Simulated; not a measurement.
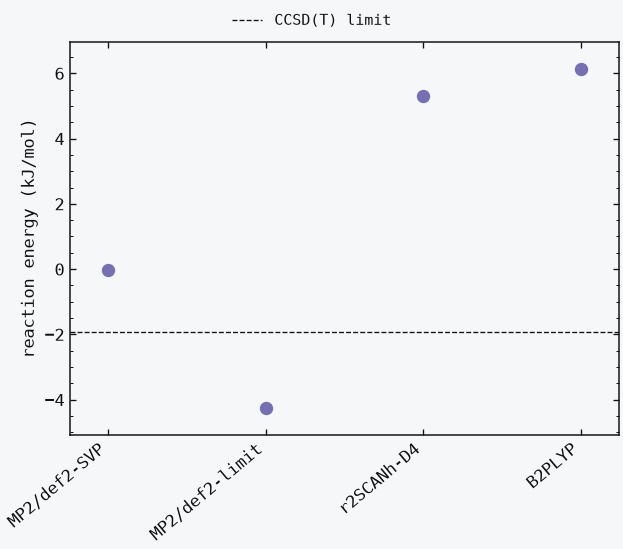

Electronic reaction energy of AlBH₃F (F[BH][AlH2]) + SiH₄O (O[SiH3]) → AlBSiH₆O ([AlH2][BH]O[SiH3]) + HF (F) (SMILES in brackets) at several levels (functionals in def2-TZVPP unless a basis is named), isolated molecules at PBE0-D4 triple-zeta geometries, minima by their frequencies, no zero-point or thermal terms. The line is frozen-core CCSD(T) at the basis limit (MP2 extrapolated from triple and quadruple zeta, plus CCSD(T) less MP2 in a smaller set). B2PLYP holds a correlation term that converges slowly with the basis, so part of the distance to the limit is basis error. No dispersion term is added to B2PLYP. The distance of MP2/def2-SVP to the limit includes basis error.

**What range do the values span, the line included?**

From −4.3 kJ/mol (MP2/def2-limit) to 6.1 kJ/mol (B2PLYP).

**Give the values.**

```csv
level,kJ/mol,less CCSD(T) limit
MP2/def2-SVP,0.0,1.9
MP2/def2-limit,−4.3,−2.3
r2SCANh-D4,5.3,7.2
B2PLYP,6.1,8.1
CCSD(T) limit,−1.9,0.0
```

Known limits of this run: one conformer of each flexible molecule.
